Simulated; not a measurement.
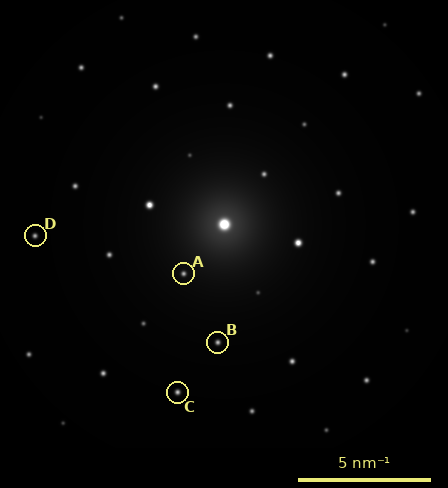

The pattern is a kinematic simulation for 120 kV electrons (no multiple scattering; isotropic B = 0.5 Å²). The zone axis points towards the electron source and the pattern is seen from the source side.

Crystal: AcSe₂, space group P-3m1 (No. 164), a = 4.755 Å, c = 6.227 Å (hexagonal axes). Structure: the geometry relaxed at fixed volume with DFT PBE, scalar-relativistic, plane waves, PAW; the starting structure was generated, so it need not be a known form of this composition.

Spot A is indexed 0 -1 0 and spot B 1 -2 -1.

Index the other marked spots.

Answer. C = A + B = 1 -3 -1 (d = 1.510 Å). D = 5A − 2B = -2 -1 2 (d = 1.392 Å).

Which zone axis is this?

Answer. The cross product of A and B is parallel to [101]; every spot obeys hu + kv + lw = 0.

What are the spacings of A and B and the angle between them?

Answer. d(A) = 4.118 Å, d(B) = 2.221 Å, and the angle is 36.0°.

Run time: the PBE fixed-volume relaxation behind this (3 atoms in its input) took 47 s of wall time on 2 threads (processor not recorded). The program was a development build.
